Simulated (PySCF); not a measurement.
**C3H6FNSi: core binding energies at several levels of theory**

Aim: compute the core binding energies of C3H6FNSi (`C=N/C=C\[SiH2]F`) at several levels, and see how far they spread and what each costs.

Programs: PySCF 2.14.0, with density-fitted response routines of our own. Each step states its level of theory. These are calculated values for one molecule in the gas phase, unless marked as measured. Atoms count from 0, in the outputs and in this text.

## Step 1: Starting geometry

12 atoms, charge 0, multiplicity 1; geometry from: GFN2-xTB. The atoms were then displaced at random by about 0.01 Å, so the start is not that level's minimum.

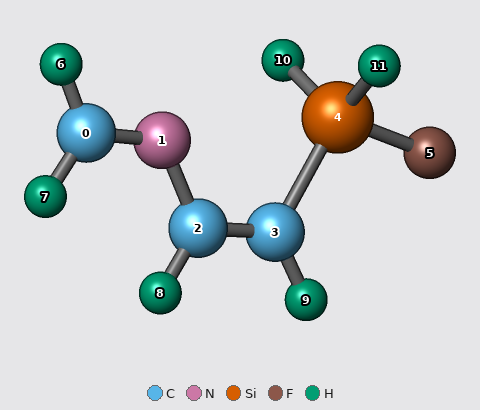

The starting geometry (carbon blue, nitrogen pink, silicon orange, fluorine brown, hydrogen teal), atoms numbered.

## Step 2: Optimising the geometry at PBE0-D3(BJ)/def2-SVP

The job: settings as JSON, then the geometry in Å.

```
{"job": {"xc": "PBE0", "basis": "def2-SVP", "d3": "d3bj", "grid": 1, "shake": 0.01, "kind": "geom"}, "charge": 0, "multiplicity": 1}
C      2.207520    -0.932030    -0.359000
N      0.984210    -0.568040    -0.173720
C      0.621230     0.765750    -0.115470
C     -0.604080     1.081720     0.101950
Si    -1.926290    -0.279630     0.301540
F     -3.320450     0.522820     0.539620
H      2.431910    -1.960910    -0.407630
H      3.032490    -0.196270    -0.493290
H      1.425550     1.523640    -0.213210
H     -0.926920     2.117550     0.168510
H     -2.148120    -1.050400    -0.891040
H     -1.737370    -1.052470     1.532700
```

Run with:

```sh
OMP_NUM_THREADS=1 python probes_run.py task.json out
```

This one command runs all jobs of the session in turn.

Output:

```text
step   0  E = -561.30481576  max force = 0.084393
step   1  E = -561.31372205  max force = 0.013130
step   2  E = -561.31390906  max force = 0.003191
step   3  E = -561.31382155  max force = 0.007211
step   4  E = -561.31396737  max force = 0.000790
step   5  E = -561.31396379  max force = 0.000904
step   6  E = -561.31397341  max force = 0.000221
optimisation converged
```

It took 36 s on 1 thread of Arm Neoverse V1, shared host; peak memory 0.49 GiB.

Step by step: (the energy doesn't fall at every step)

```csv
step,energy from step 0 (eV),largest force component (eV/Å)
0,0.0000,4.3397
1,-0.2424,0.6752
2,-0.2474,0.1641
3,-0.2451,0.3708
4,-0.2490,0.0406
5,-0.2489,0.0465
6,-0.2492,0.0114
```

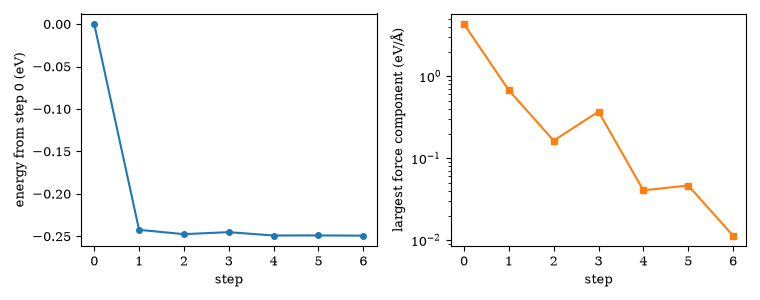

Energy and largest force along the relaxation.

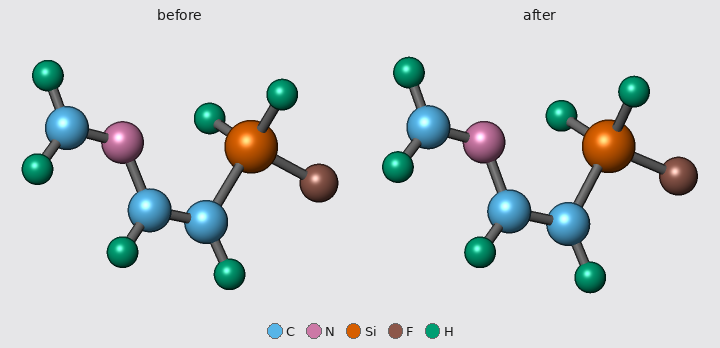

Before and after, at one scale.

Distances of close pairs at the start and the end, largest changes first:

```
   bond  before (Å)  after (Å)  change (Å)
  C2–C3       1.284      1.342      +0.058
Si4–H10       1.437      1.487      +0.050
  C0–H6       1.054      1.097      +0.043
 C3–Si4       1.908      1.871      -0.037
Si4–H11       1.466      1.488      +0.022
  C0–N1       1.290      1.270      -0.020
  N1–C2       1.384      1.394      +0.010
 Si4–F5       1.626      1.635      +0.009
```

The next job starts from the end point, and lists it.

| at the end point | value |
| --- | --- |
| point group (found at 0.08 Å tolerance) | Cs |
| rotational constants (GHz, main isotopes) | 9.418, 1.356, 1.203 |
| dipole moment (D) | 3.82 |

## Step 3: X-ray photoelectron lines: SCAN, X2C

The job: settings as JSON, then the geometry in Å.

```
{"job": {"kind": "xps"}, "charge": 0, "multiplicity": 1}
C      2.116371    -0.926877    -0.379398
N      0.923486    -0.548574    -0.165787
C      0.623531     0.810895    -0.101348
C     -0.655812     1.147301     0.123869
Si    -1.866338    -0.264914     0.324561
F     -3.331097     0.416635     0.575529
H      2.344536    -1.999303    -0.425787
H      2.954839    -0.218680    -0.520996
H      1.438654     1.542022    -0.237256
H     -0.947239     2.200539     0.181708
H     -1.987892    -1.089940    -0.907189
H     -1.573755    -1.097447     1.522123
```

Level: delta-SCF UKS SCAN, pcX-2 on the ionised atom, pcseg-1 elsewhere, spin-free X2C.

Output:

```text
ground state, core basis on atom 0 (C), 149 functions
  cycle   1  E = -562.50019175  |g| = 6.10e-01
  cycle   2  E = -562.32484371  |g| = 1.10e+00
  cycle   3  E = -562.56805917  |g| = 1.82e-01
  cycle   4  E = -562.57620172  |g| = 7.38e-02
  cycle   5  E = -562.57732502  |g| = 3.06e-02
  cycle   6  E = -562.57754180  |g| = 4.38e-03
  cycle   7  E = -562.57754632  |g| = 1.23e-03
  cycle   8  E = -562.57754706  |g| = 6.83e-04
  cycle   9  E = -562.57754692  |g| = 2.10e-04
  E(ground) = -562.61381164 Eh
hole in C 1s of atom 0
  cycle   1  E = -551.26666217  |g| = 1.50e+00
  cycle   2  E = -549.59932410  |g| = 2.16e+00
  cycle   3  E = -551.59112795  |g| = 6.85e-01
  cycle   4  E = -551.72786090  |g| = 4.98e-01
  cycle   5  E = -551.84332874  |g| = 1.54e-01
  cycle   6  E = -551.85314754  |g| = 8.57e-02
  cycle   7  E = -551.85644514  |g| = 2.26e-02
  cycle   8  E = -551.85678088  |g| = 7.45e-03
  cycle   9  E = -551.85684480  |g| = 7.06e-03
  cycle  10  E = -551.85690789  |g| = 3.16e-03
  cycle  11  E = -551.85694130  |g| = 1.57e-03
  cycle  12  E = -551.85694631  |g| = 6.55e-04
  cycle  13  E = -551.85694692  |g| = 5.55e-04
  cycle  14  E = -551.85694779  |g| = 2.25e-04
  E(ion) = -551.89173509 Eh   <S^2> = 0.8353   hole on atom = 1.000   binding energy = 291.763 eV
ground state, core basis on atom 1 (N), 149 functions
  cycle   1  E = -562.58837272  |g| = 7.56e-02
  cycle   2  E = -562.58781205  |g| = 5.37e-02
  cycle   3  E = -562.58744012  |g| = 6.49e-02
  cycle   4  E = -562.58850694  |g| = 6.66e-03
  cycle   5  E = -562.58851589  |g| = 1.64e-03
  cycle   6  E = -562.58851885  |g| = 5.10e-04
  cycle   7  E = -562.58851824  |g| = 1.90e-04
  E(ground) = -562.62357704 Eh
hole in N 1s of atom 1
  cycle   1  E = -546.97139912  |g| = 1.86e+00
  cycle   2  E = -544.25757409  |g| = 2.65e+00
  cycle   3  E = -547.07636601  |g| = 1.06e+00
  cycle   4  E = -547.58749149  |g| = 4.69e-01
  cycle   5  E = -547.64338484  |g| = 2.73e-01
  cycle   6  E = -547.67380333  |g| = 1.41e-01
  cycle   7  E = -547.68454284  |g| = 4.18e-02
  cycle   8  E = -547.68542814  |g| = 1.77e-02
  cycle   9  E = -547.68566502  |g| = 6.06e-03
  cycle  10  E = -547.68574393  |g| = 4.82e-03
  cycle  11  E = -547.68581344  |g| = 4.32e-03
  cycle  12  E = -547.68591180  |g| = 3.69e-03
  cycle  13  E = -547.68603061  |g| = 3.12e-03
  cycle  14  E = -547.68604767  |g| = 1.27e-03
  cycle  15  E = -547.68605127  |g| = 7.79e-04
  cycle  16  E = -547.68605171  |g| = 5.15e-04
  cycle  17  E = -547.68605204  |g| = 2.47e-04
  E(ion) = -547.71925078 Eh   <S^2> = 0.8729   hole on atom = 1.000   binding energy = 405.567 eV
ground state, core basis on atom 2 (C), 149 functions
  cycle   1  E = -562.57902205  |g| = 5.75e-02
  cycle   2  E = -562.57879348  |g| = 3.29e-02
  cycle   3  E = -562.57839982  |g| = 4.90e-02
  cycle   4  E = -562.57908446  |g| = 4.07e-03
  cycle   5  E = -562.57908920  |g| = 8.79e-04
  cycle   6  E = -562.57908988  |g| = 3.76e-04
  E(ground) = -562.61493695 Eh
hole in C 1s of atom 2
  cycle   1  E = -551.28181950  |g| = 1.51e+00
  cycle   2  E = -549.35884689  |g| = 2.35e+00
  cycle   3  E = -551.65683968  |g| = 6.20e-01
  cycle   4  E = -551.70932083  |g| = 5.46e-01
  cycle   5  E = -551.84994861  |g| = 1.60e-01
  cycle   6  E = -551.86248412  |g| = 5.01e-02
  cycle   7  E = -551.86358127  |g| = 1.87e-02
  cycle   8  E = -551.86382027  |g| = 6.51e-03
  cycle   9  E = -551.86388874  |g| = 5.65e-03
  cycle  10  E = -551.86393597  |g| = 4.38e-03
  cycle  11  E = -551.86398500  |g| = 2.40e-03
  cycle  12  E = -551.86401998  |g| = 1.44e-03
  cycle  13  E = -551.86402627  |g| = 7.97e-04
  cycle  14  E = -551.86402835  |g| = 2.37e-04
  E(ion) = -551.89848866 Eh   <S^2> = 0.8227   hole on atom = 1.000   binding energy = 291.609 eV
ground state, core basis on atom 3 (C), 149 functions
  cycle   1  E = -562.57809422  |g| = 6.22e-02
  cycle   2  E = -562.57717976  |g| = 6.44e-02
  cycle   3  E = -562.57774971  |g| = 4.39e-02
  cycle   4  E = -562.57829714  |g| = 9.22e-03
  cycle   5  E = -562.57832161  |g| = 2.22e-03
  cycle   6  E = -562.57832176  |g| = 7.11e-04
  cycle   7  E = -562.57832289  |g| = 2.49e-04
  E(ground) = -562.61453357 Eh
hole in C 1s of atom 3
  cycle   1  E = -551.32477506  |g| = 1.51e+00
  cycle   2  E = -550.23569511  |g| = 2.02e+00
  cycle   3  E = -551.77520151  |g| = 5.25e-01
  cycle   4  E = -551.86120778  |g| = 3.21e-01
  cycle   5  E = -551.91747283  |g| = 8.00e-02
  cycle   6  E = -551.91956906  |g| = 3.85e-02
  cycle   7  E = -551.92025242  |g| = 1.23e-02
  cycle   8  E = -551.92033877  |g| = 7.39e-03
  cycle   9  E = -551.92037703  |g| = 3.63e-03
  cycle  10  E = -551.92040086  |g| = 1.75e-03
  cycle  11  E = -551.92040637  |g| = 1.23e-03
  cycle  12  E = -551.92040662  |g| = 4.85e-04
  E(ion) = -551.95595333 Eh   <S^2> = 0.8005   hole on atom = 1.000   binding energy = 290.035 eV
ground state, core basis on atom 4 (Si), 160 functions
  cycle   1  E = -562.67781902  |g| = 2.90e-01
  cycle   2  E = -562.67743370  |g| = 6.24e-02
  cycle   3  E = -562.67498060  |g| = 1.05e-01
  cycle   4  E = -562.67808226  |g| = 2.36e-02
  cycle   5  E = -562.67821465  |g| = 4.85e-03
  cycle   6  E = -562.67822113  |g| = 1.11e-03
  cycle   7  E = -562.67822086  |g| = 2.97e-04
  E(ground) = -562.67345741 Eh
hole in Si 1s of atom 4
  cycle   1  E = -493.72550242  |g| = 4.35e+00
  cycle   2  E = -492.60240664  |g| = 2.52e+00
  cycle   3  E = -490.68883465  |g| = 2.07e+00
  cycle   4  E = -494.46405430  |g| = 7.73e-01
  cycle   5  E = -494.70733651  |g| = 4.01e-01
  cycle   6  E = -494.76945693  |g| = 1.38e-01
  cycle   7  E = -494.77659340  |g| = 4.37e-02
  cycle   8  E = -494.77713701  |g| = 2.66e-02
  cycle   9  E = -494.77753538  |g| = 6.34e-03
  cycle  10  E = -494.77754860  |g| = 3.56e-03
  cycle  11  E = -494.77755310  |g| = 7.17e-04
  cycle  12  E = -494.77755333  |g| = 3.41e-04
  E(ion) = -494.78164024 Eh   <S^2> = 0.7523   hole on atom = 1.000   binding energy = 1847.430 eV
hole in Si 2p of atom 4
  cycle   1  E = -558.38693362  |g| = 1.23e+00
  cycle   2  E = -557.57477733  |g| = 1.50e+00
  cycle   3  E = -558.41925650  |g| = 6.48e-01
  cycle   4  E = -558.66072178  |g| = 2.89e-01
  cycle   5  E = -558.69932246  |g| = 1.12e-01
  cycle   6  E = -558.70502485  |g| = 5.29e-02
  cycle   7  E = -558.70638634  |g| = 2.11e-02
  cycle   8  E = -558.70659103  |g| = 5.45e-03
  cycle   9  E = -558.70660381  |g| = 2.16e-03
  cycle  10  E = -558.70660533  |g| = 7.53e-04
  cycle  11  E = -558.70660620  |g| = 2.44e-04
  E(ion) = -558.71382333 Eh   <S^2> = 0.7514   hole on atom = 1.003   binding energy = 107.747 eV
  2p3/2 = 107.473 eV   2p1/2 = 108.102 eV
ground state, core basis on atom 5 (F), 149 functions
  cycle   1  E = -562.62147985  |g| = 1.23e-01
  cycle   2  E = -562.62101560  |g| = 7.83e-02
  cycle   3  E = -562.62127604  |g| = 6.69e-02
  cycle   4  E = -562.62186647  |g| = 8.58e-03
  cycle   5  E = -562.62188068  |g| = 4.02e-03
  cycle   6  E = -562.62188883  |g| = 2.72e-04
  E(ground) = -562.66065340 Eh
hole in F 1s of atom 5
  cycle   1  E = -536.30146116  |g| = 2.58e+00
  cycle   2  E = -536.04723317  |g| = 2.19e+00
  cycle   3  E = -537.00913101  |g| = 5.66e-01
  cycle   4  E = -536.95982669  |g| = 6.25e-01
  cycle   5  E = -537.19372180  |g| = 6.69e-02
  cycle   6  E = -537.19514981  |g| = 4.06e-02
  cycle   7  E = -537.19601315  |g| = 1.20e-02
  cycle   8  E = -537.19606456  |g| = 7.21e-03
  cycle   9  E = -537.19609120  |g| = 1.45e-03
  cycle  10  E = -537.19609266  |g| = 6.39e-04
  cycle  11  E = -537.19609249  |g| = 1.83e-04
  E(ion) = -537.24101455 Eh   <S^2> = 0.7565   hole on atom = 1.000   binding energy = 691.704 eV
```

It took 46 s on 1 thread of Arm Neoverse V1, shared host; peak memory 0.54 GiB.

The holes in one table. −ε is the ground-state orbital energy:

| hole | stands for | environment | ΔSCF (eV; 2p as the shell's mean) | −ε (eV) | ⟨S²⟩ |
| --- | --- | --- | --- | --- | --- |
| C1s on C0 | C0 | C=N carbon | 291.76 | 275.4 | 0.835 |
| N1s on N1 | N1 | imine nitrogen | 405.57 (doubtful) | 386.8 | 0.873 |
| C1s on C2 | C2 | alkene CH | 291.61 | 275.0 | 0.823 |
| C1s on C3 | C3 | alkene CH | 290.03 | 273.9 | 0.800 |
| Si1s on Si4 | Si4 | silicon bonded to C, F, 2 H | 1847.43 | 1794.1 | 0.752 |
| Si2p on Si4 | Si4 | silicon bonded to C, F, 2 H | 107.68 | 96.8 | 0.751 |
| F1s on F5 | F5 | fluorine bonded to Si | 691.70 | 665.8 | 0.756 |

Doubtful: the ion did not converge, its hole moved, or its ⟨S²⟩ is well above 0.75. Rows just under that mark are hardly safer.

With the spin-orbit splitting: Si4 2p3/2 107.47, 2p1/2 108.10 eV. The table gives each 2p level as the mean over the whole 2p shell (two parts 2p3/2, one part 2p1/2), which differs a little from the single hole in the log.

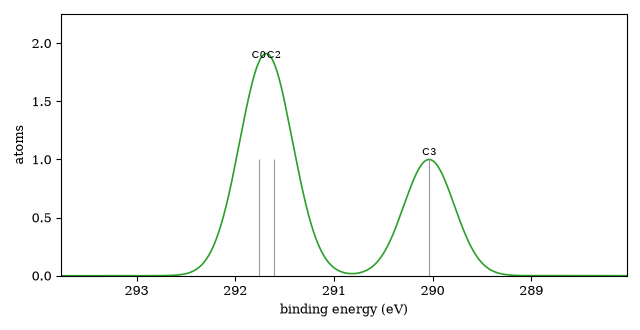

The C1s photoelectron lines, weighted by the number of atoms. Lines are broadened to a width of 0.60 eV (Gaussian).

## Step 4: Core holes by ΔSCF: B3LYP, X2C

Same as in step 3 but for these lines:

```diff
@@ -1,2 +1,2 @@
-{"job": {"kind": "xps"}, "charge": 0, "multiplicity": 1}
+{"job": {"kind": "xps", "xc": "B3LYP"}, "charge": 0, "multiplicity": 1}
 C      2.116371    -0.926877    -0.379398
```

With the program's defaults for keys left out, this is: delta-SCF UKS B3LYP, pcX-2 on the ionised atom, pcseg-1 elsewhere, spin-free X2C.

Output:

```text
ground state, core basis on atom 0 (C), 149 functions
  cycle   1  E = -562.65280395  |g| = 5.75e-01
  cycle   2  E = -562.54966244  |g| = 9.44e-01
  cycle   3  E = -562.71769090  |g| = 9.77e-02
  cycle   4  E = -562.71948328  |g| = 5.35e-02
  cycle   5  E = -562.72010711  |g| = 1.77e-02
  cycle   6  E = -562.72017789  |g| = 2.63e-03
  cycle   7  E = -562.72017837  |g| = 7.17e-04
  cycle   8  E = -562.72017746  |g| = 4.08e-04
  E(ground) = -562.72046988 Eh
hole in C 1s of atom 0
  cycle   1  E = -551.41220044  |g| = 1.51e+00
  cycle   2  E = -550.21770592  |g| = 2.05e+00
  cycle   3  E = -551.82217201  |g| = 5.51e-01
  cycle   4  E = -551.88757363  |g| = 4.32e-01
  cycle   5  E = -551.98790562  |g| = 8.99e-02
  cycle   6  E = -551.99105212  |g| = 3.38e-02
  cycle   7  E = -551.99163397  |g| = 7.52e-03
  cycle   8  E = -551.99169855  |g| = 2.69e-03
  cycle   9  E = -551.99172971  |g| = 1.85e-03
  cycle  10  E = -551.99174575  |g| = 1.31e-03
  cycle  11  E = -551.99174844  |g| = 5.80e-04
  cycle  12  E = -551.99174962  |g| = 1.42e-04
  E(ion) = -551.99202553 Eh   <S^2> = 0.7916   hole on atom = 1.000   binding energy = 291.936 eV
ground state, core basis on atom 1 (N), 149 functions
  cycle   1  E = -562.72967146  |g| = 5.62e-02
  cycle   2  E = -562.72929542  |g| = 4.85e-02
  cycle   3  E = -562.72954510  |g| = 3.41e-02
  cycle   4  E = -562.72979587  |g| = 2.67e-03
  cycle   5  E = -562.72979794  |g| = 7.09e-04
  cycle   6  E = -562.72979783  |g| = 2.14e-04
  E(ground) = -562.72997771 Eh
hole in N 1s of atom 1
  cycle   1  E = -547.12138310  |g| = 1.87e+00
  cycle   2  E = -544.79611041  |g| = 2.53e+00
  cycle   3  E = -547.39744993  |g| = 8.79e-01
  cycle   4  E = -547.74867538  |g| = 4.26e-01
  cycle   5  E = -547.81178699  |g| = 1.62e-01
  cycle   6  E = -547.82246416  |g| = 8.21e-02
  cycle   7  E = -547.82567556  |g| = 1.40e-02
  cycle   8  E = -547.82576159  |g| = 6.53e-03
  cycle   9  E = -547.82580166  |g| = 3.12e-03
  cycle  10  E = -547.82582273  |g| = 1.95e-03
  cycle  11  E = -547.82584080  |g| = 1.09e-03
  cycle  12  E = -547.82584849  |g| = 4.94e-04
  E(ion) = -547.82606452 Eh   <S^2> = 0.7799   hole on atom = 1.000   binding energy = 405.556 eV
ground state, core basis on atom 2 (C), 149 functions
  cycle   1  E = -562.72104267  |g| = 4.71e-02
  cycle   2  E = -562.72089035  |g| = 3.63e-02
  cycle   3  E = -562.72108248  |g| = 2.04e-02
  cycle   4  E = -562.72115840  |g| = 7.04e-03
  cycle   5  E = -562.72117319  |g| = 5.20e-04
  cycle   6  E = -562.72117385  |g| = 1.05e-04
  E(ground) = -562.72108855 Eh
hole in C 1s of atom 2
  cycle   1  E = -551.42822014  |g| = 1.52e+00
  cycle   2  E = -550.29129701  |g| = 2.09e+00
  cycle   3  E = -551.92701201  |g| = 3.81e-01
  cycle   4  E = -551.96101837  |g| = 2.86e-01
  cycle   5  E = -551.99759312  |g| = 8.47e-02
  cycle   6  E = -552.00069322  |g| = 1.15e-02
  cycle   7  E = -552.00077875  |g| = 5.55e-03
  cycle   8  E = -552.00081210  |g| = 3.37e-03
  cycle   9  E = -552.00083051  |g| = 1.90e-03
  cycle  10  E = -552.00084204  |g| = 7.26e-04
  cycle  11  E = -552.00084341  |g| = 3.95e-04
  E(ion) = -552.00081296 Eh   <S^2> = 0.7763   hole on atom = 1.000   binding energy = 291.714 eV
ground state, core basis on atom 3 (C), 149 functions
  cycle   1  E = -562.72042239  |g| = 4.43e-02
  cycle   2  E = -562.72018457  |g| = 3.58e-02
  cycle   3  E = -562.72033296  |g| = 2.61e-02
  cycle   4  E = -562.72051124  |g| = 2.65e-03
  cycle   5  E = -562.72051410  |g| = 5.23e-04
  cycle   6  E = -562.72051250  |g| = 1.85e-04
  E(ground) = -562.72056014 Eh
hole in C 1s of atom 3
  cycle   1  E = -551.47194134  |g| = 1.52e+00
  cycle   2  E = -550.59537375  |g| = 1.95e+00
  cycle   3  E = -551.97646065  |g| = 4.04e-01
  cycle   4  E = -552.03187295  |g| = 2.23e-01
  cycle   5  E = -552.05730930  |g| = 4.81e-02
  cycle   6  E = -552.05815385  |g| = 1.74e-02
  cycle   7  E = -552.05830233  |g| = 4.46e-03
  cycle   8  E = -552.05832583  |g| = 2.32e-03
  cycle   9  E = -552.05833460  |g| = 1.91e-03
  cycle  10  E = -552.05834104  |g| = 7.26e-04
  cycle  11  E = -552.05834183  |g| = 4.14e-04
  E(ion) = -552.05837026 Eh   <S^2> = 0.7739   hole on atom = 1.000   binding energy = 290.133 eV
ground state, core basis on atom 4 (Si), 160 functions
  cycle   1  E = -562.79302296  |g| = 1.69e-01
  cycle   2  E = -562.79320240  |g| = 4.47e-02
  cycle   3  E = -562.79331581  |g| = 2.41e-02
  cycle   4  E = -562.79339464  |g| = 9.35e-03
  cycle   5  E = -562.79341825  |g| = 1.64e-03
  cycle   6  E = -562.79341830  |g| = 3.28e-04
  E(ground) = -562.79407742 Eh
hole in Si 1s of atom 4
  cycle   1  E = -493.88081346  |g| = 4.39e+00
  cycle   2  E = -493.75321218  |g| = 2.21e+00
  cycle   3  E = -494.37678327  |g| = 9.73e-01
  cycle   4  E = -494.81690781  |g| = 5.07e-01
  cycle   5  E = -494.93434414  |g| = 1.64e-01
  cycle   6  E = -494.94801432  |g| = 4.02e-02
  cycle   7  E = -494.94874921  |g| = 1.81e-02
  cycle   8  E = -494.94887463  |g| = 6.16e-03
  cycle   9  E = -494.94889066  |g| = 1.36e-03
  cycle  10  E = -494.94889182  |g| = 7.67e-04
  cycle  11  E = -494.94889200  |g| = 1.13e-04
  E(ion) = -494.94953045 Eh   <S^2> = 0.7517   hole on atom = 1.000   binding energy = 1846.144 eV
hole in Si 2p of atom 4
  cycle   1  E = -558.51213673  |g| = 1.23e+00
  cycle   2  E = -558.33721151  |g| = 1.13e+00
  cycle   3  E = -558.74506896  |g| = 3.94e-01
  cycle   4  E = -558.82005324  |g| = 1.60e-01
  cycle   5  E = -558.83147315  |g| = 5.16e-02
  cycle   6  E = -558.83275676  |g| = 1.75e-02
  cycle   7  E = -558.83290325  |g| = 4.28e-03
  cycle   8  E = -558.83290930  |g| = 1.37e-03
  cycle   9  E = -558.83291066  |g| = 4.44e-04
  E(ion) = -558.83354482 Eh   <S^2> = 0.7516   hole on atom = 1.002   binding energy = 107.772 eV
  2p3/2 = 107.498 eV   2p1/2 = 108.122 eV
ground state, core basis on atom 5 (F), 149 functions
  cycle   1  E = -562.77060960  |g| = 8.36e-02
  cycle   2  E = -562.77051026  |g| = 4.38e-02
  cycle   3  E = -562.77058790  |g| = 3.83e-02
  cycle   4  E = -562.77079825  |g| = 4.22e-03
  cycle   5  E = -562.77080047  |g| = 1.53e-03
  cycle   6  E = -562.77080244  |g| = 1.32e-04
  E(ground) = -562.77110121 Eh
hole in F 1s of atom 5
  cycle   1  E = -536.46006143  |g| = 2.60e+00
  cycle   2  E = -536.51151517  |g| = 2.08e+00
  cycle   3  E = -537.33370101  |g| = 2.78e-01
  cycle   4  E = -537.32538198  |g| = 2.55e-01
  cycle   5  E = -537.36144184  |g| = 2.73e-02
  cycle   6  E = -537.36173782  |g| = 1.11e-02
  cycle   7  E = -537.36179988  |g| = 3.60e-03
  cycle   8  E = -537.36180463  |g| = 1.07e-03
  cycle   9  E = -537.36180556  |g| = 2.54e-04
  E(ion) = -537.36216475 Eh   <S^2> = 0.7544   hole on atom = 1.000   binding energy = 691.412 eV
```

Wall time 55 s (1 thread of Arm Neoverse V1, shared host); peak memory 0.67 GiB.

Binding energies by hole, beside the orbital energy of the ground state; the difference holds orbital relaxation and, for a density functional, its self-interaction error:

```
       hole  stands for                  environment  ΔSCF (eV; 2p as the shell's mean)  −ε (eV)   ⟨S²⟩
  C1s on C0          C0                   C=N carbon                             291.94    278.8  0.792
  N1s on N1          N1               imine nitrogen                             405.56    390.6  0.780
  C1s on C2          C2                    alkene CH                             291.71    278.4  0.776
  C1s on C3          C3                    alkene CH                             290.13    277.2  0.774
Si1s on Si4         Si4  silicon bonded to C, F, 2 H                            1846.14   1803.6  0.752
Si2p on Si4         Si4  silicon bonded to C, F, 2 H                             107.71     99.3  0.752
  F1s on F5          F5        fluorine bonded to Si                             691.41    671.3  0.754
```

With the spin-orbit splitting: Si4 2p3/2 107.50, 2p1/2 108.12 eV. The table gives each 2p level as the mean over the whole 2p shell (two parts 2p3/2, one part 2p1/2), which differs a little from the single hole in the log.

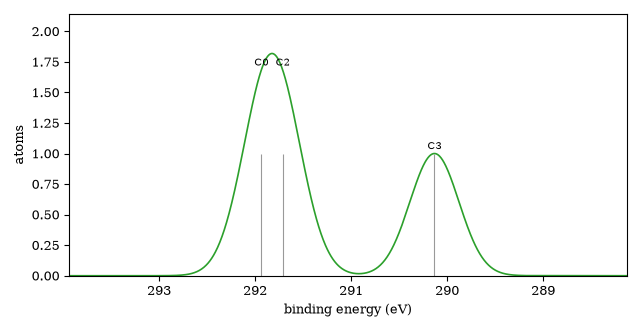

The C1s photoelectron lines, weighted by the number of atoms. Lines are broadened to a width of 0.60 eV (Gaussian).

[end of part 1 of 4]
